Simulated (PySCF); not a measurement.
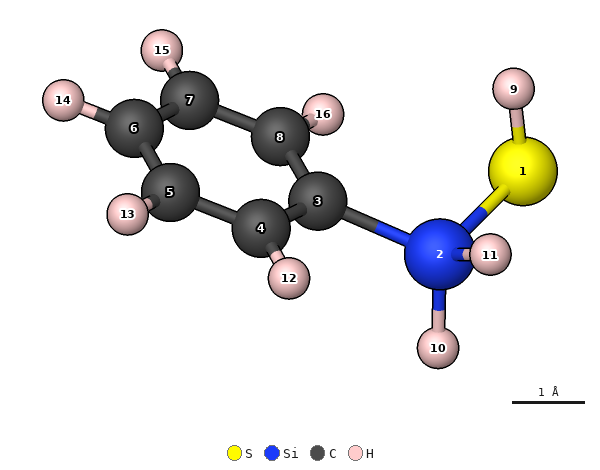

Fig. 1: The structure (ball-and-stick view, seen at a tilt; atoms are numbered from 1 in the order of the input).

# NMR shielding calculation of C6H8SSi

System: C6H8SSi.
Method: GIAO PBE0/6-31G NMR shielding, non-relativistic, gas phase (PySCF 2.14.0).

Some settings of this run were made unusual or wrong on purpose. The geometry comes from this level: GFN2-xTB. Figures and captions count atoms from 1; the log counts them from 0 in places.

Input:
```
{"job": {"kind": "nmr", "xc": "PBE0", "basis": "6-31G", "pop": true, "scf": {"conv": 1e-15, "guess": "random", "max_cycle": 61}}, "charge": 0, "multiplicity": 1}
S      3.486632     0.695304     0.029071
Si     2.072335    -0.912322    -0.206502
C      0.318114    -0.280877     0.066605
C     -0.710472    -1.192108     0.294085
C     -2.013806    -0.766948     0.468402
C     -2.314821     0.584461     0.416088
C     -1.305235     1.504703     0.192995
C     -0.002222     1.073605     0.019767
H      3.112591     1.055829     1.247499
H      2.304969    -1.354927    -1.574297
H      2.410859    -1.938268     0.777562
H     -0.481221    -2.247418     0.334545
H     -2.798330    -1.488579     0.644300
H     -3.333555     0.917549     0.550381
H     -1.533471     2.559864     0.151435
H      0.780033     1.799077    -0.155860
```

The first line tells a small driver script what to run in PySCF; the rest is the geometry in Å.

Run on 1 CPU thread, shared host.

Run as:
```bash
OMP_NUM_THREADS=1 python <driver script> task.json out
```

Log:
```
start from random orthonormal orbitals
final grid: 133896 points
cycle   1  E = -844.1623752248  dE = -3.573e+02  |g| = 6.786e+00  |ddm| = 1.371e+03
cycle   2  E = -537.9753443637  dE =  3.062e+02  |g| = 1.056e+01  |ddm| = 2.717e+02
cycle   3  E = -911.1355812276  dE = -3.732e+02  |g| = 4.264e+00  |ddm| = 2.674e+02
cycle   4  E = -914.5461798098  dE = -3.411e+00  |g| = 3.299e+00  |ddm| = 1.398e+01
cycle   5  E = -915.1929498588  dE = -6.468e-01  |g| = 2.646e+00  |ddm| = 8.709e+00
cycle   6  E = -919.9522995132  dE = -4.759e+00  |g| = 1.177e+00  |ddm| = 4.729e+00
cycle   7  E = -920.4181365672  dE = -4.658e-01  |g| = 3.760e-01  |ddm| = 2.278e+00
cycle   8  E = -920.4398524681  dE = -2.172e-02  |g| = 2.652e-01  |ddm| = 7.401e-01
cycle   9  E = -920.4602743856  dE = -2.042e-02  |g| = 1.205e-01  |ddm| = 4.415e-01
cycle  10  E = -920.4650122014  dE = -4.738e-03  |g| = 3.918e-02  |ddm| = 1.745e-01
cycle  11  E = -920.4655734512  dE = -5.612e-04  |g| = 9.391e-03  |ddm| = 7.802e-02
cycle  12  E = -920.4656058558  dE = -3.240e-05  |g| = 3.699e-03  |ddm| = 2.226e-02
cycle  13  E = -920.4656093199  dE = -3.464e-06  |g| = 7.037e-04  |ddm| = 4.176e-03
cycle  14  E = -920.4656094565  dE = -1.366e-07  |g| = 2.585e-04  |ddm| = 1.184e-03
cycle  15  E = -920.4656094758  dE = -1.930e-08  |g| = 5.865e-05  |ddm| = 4.054e-04
cycle  16  E = -920.4656094767  dE = -9.516e-10  |g| = 2.320e-05  |ddm| = 1.178e-04
cycle  17  E = -920.4656094769  dE = -1.608e-10  |g| = 7.543e-06  |ddm| = 4.250e-05
cycle  18  E = -920.4656094769  dE = -1.000e-11  |g| = 3.542e-06  |ddm| = 1.442e-05
cycle  19  E = -920.4656094769  dE =  2.046e-12  |g| = 1.212e-06  |ddm| = 5.927e-06
cycle  20  E = -920.4656094769  dE = -1.273e-11  |g| = 3.761e-07  |ddm| = 2.067e-06
cycle  21  E = -920.4656094769  dE =  5.457e-12  |g| = 1.319e-07  |ddm| = 7.268e-07
cycle  22  E = -920.4656094769  dE = -2.274e-13  |g| = 2.822e-08  |ddm| = 2.462e-07
cycle  23  E = -920.4656094769  dE = -4.547e-13  |g| = 2.412e-08  |ddm| = 4.177e-08
cycle  24  E = -920.4656094769  dE = -2.501e-12  |g| = 1.443e-08  |ddm| = 1.820e-08
cycle  25  E = -920.4656094769  dE =  2.728e-12  |g| = 5.787e-09  |ddm| = 3.226e-08
cycle  26  E = -920.4656094769  dE =  2.046e-12  |g| = 4.101e-09  |ddm| = 7.800e-09
cycle  27  E = -920.4656094769  dE = -3.183e-12  |g| = 4.152e-09  |ddm| = 5.620e-09
cycle  28  E = -920.4656094769  dE =  5.912e-12  |g| = 4.800e-09  |ddm| = 3.716e-09
cycle  29  E = -920.4656094769  dE = -5.002e-12  |g| = 5.659e-09  |ddm| = 5.448e-09
cycle  30  E = -920.4656094769  dE =  5.002e-12  |g| = 6.696e-09  |ddm| = 9.552e-09
cycle  31  E = -920.4656094769  dE = -7.731e-12  |g| = 3.676e-09  |ddm| = 6.329e-09
cycle  32  E = -920.4656094769  dE =  8.185e-12  |g| = 1.817e-09  |ddm| = 5.469e-09
cycle  33  E = -920.4656094769  dE = -5.230e-12  |g| = 2.964e-09  |ddm| = 2.717e-09
cycle  34  E = -920.4656094769  dE = -6.821e-13  |g| = 2.361e-09  |ddm| = 1.351e-09
cycle  35  E = -920.4656094769  dE =  1.364e-12  |g| = 2.022e-09  |ddm| = 7.155e-10
cycle  36  E = -920.4656094769  dE = -1.819e-12  |g| = 1.210e-09  |ddm| = 1.244e-09
cycle  37  E = -920.4656094769  dE =  1.137e-11  |g| = 9.560e-10  |ddm| = 1.287e-09
cycle  38  E = -920.4656094769  dE = -1.182e-11  |g| = 1.338e-09  |ddm| = 1.341e-09
cycle  39  E = -920.4656094769  dE =  3.183e-12  |g| = 1.512e-09  |ddm| = 1.354e-09
cycle  40  E = -920.4656094769  dE =  1.819e-12  |g| = 1.308e-09  |ddm| = 1.055e-09
cycle  41  E = -920.4656094769  dE =  9.095e-13  |g| = 9.055e-10  |ddm| = 5.750e-10
cycle  42  E = -920.4656094769  dE =  6.821e-13  |g| = 4.265e-10  |ddm| = 6.974e-10
cycle  43  E = -920.4656094769  dE = -6.594e-12  |g| = 4.219e-10  |ddm| = 4.702e-10
cycle  44  E = -920.4656094769  dE = -9.095e-13  |g| = 6.320e-10  |ddm| = 3.612e-10
cycle  45  E = -920.4656094769  dE =  5.457e-12  |g| = 6.497e-10  |ddm| = 2.046e-10
cycle  46  E = -920.4656094769  dE = -1.364e-12  |g| = 5.402e-10  |ddm| = 2.957e-10
cycle  47  E = -920.4656094769  dE =  3.638e-12  |g| = 3.858e-10  |ddm| = 4.452e-10
cycle  48  E = -920.4656094769  dE = -8.185e-12  |g| = 3.295e-10  |ddm| = 3.769e-10
cycle  49  E = -920.4656094769  dE =  7.958e-12  |g| = 3.360e-10  |ddm| = 2.456e-10
cycle  50  E = -920.4656094769  dE = -3.865e-12  |g| = 3.430e-10  |ddm| = 1.692e-10
cycle  51  E = -920.4656094769  dE =  0.000e+00  |g| = 2.884e-10  |ddm| = 1.342e-10
converged SCF energy = -920.4656094769

GIAO shielding tensors (ppm)
atom      isotropic    diamagn.    paramagn.     s11        s22        s33       span
  0 S      810.283    1056.909    -246.626    703.209    751.895    975.746    272.537
  1 Si     444.362     882.622    -438.260    370.711    467.396    494.979    124.268
  2 C       74.686     264.019    -189.333     -9.541     39.173    194.425    203.966
  3 C       72.098     259.385    -187.287    -30.282     60.294    186.281    216.563
  4 C       78.351     259.280    -180.930    -20.329     62.504    192.877    213.206
  5 C       75.103     259.912    -184.809    -23.310     55.339    193.281    216.592
  6 C       77.264     259.559    -182.295    -22.642     61.568    192.865    215.507
  7 C       71.659     259.276    -187.617    -32.343     53.163    194.156    226.498
  8 H       33.952      32.289       1.663     26.708     30.939     44.209     17.502
  9 H       28.178      29.497      -1.318     23.658     26.568     34.310     10.652
 10 H       27.945      29.760      -1.815     22.471     27.126     34.239     11.769
 11 H       25.293      31.469      -6.176     20.929     24.792     30.158      9.230
 12 H       25.449      29.142      -3.693     22.324     26.282     27.742      5.418
 13 H       25.433      28.591      -3.158     22.592     26.241     27.465      4.874
 14 H       25.341      29.857      -4.516     22.151     25.859     28.012      5.861
 15 H       24.969      32.269      -7.301     19.928     23.628     31.350     11.423
```

Outcome:

```json
{"quantity": "outcome", "value": "converged"}
{"quantity": "total energy", "value": "−920.465609 hartree"}
{"quantity": "HOMO", "value": "−7.23 eV"}
{"quantity": "LUMO", "value": "−0.44 eV"}
{"quantity": "dipole moment", "value": "2.98 D"}
{"quantity": "isotropic shielding, S", "value": "810.3 ppm"}
{"quantity": "isotropic shielding, Si", "value": "444.4 ppm"}
{"quantity": "isotropic shielding, C", "value": "71.7 to 78.4 ppm"}
{"quantity": "isotropic shielding, H", "value": "25.0 to 34.0 ppm"}
{"quantity": "wall time", "value": "28 s"}
{"quantity": "peak memory", "value": "0.64 GiB"}
```

Some settings of this run were drawn to be unusual or wrong. It converged; results that depend on the unusual settings are not reference values.

Hardware: one thread of Arm Neoverse V1. The machine was shared with other jobs.
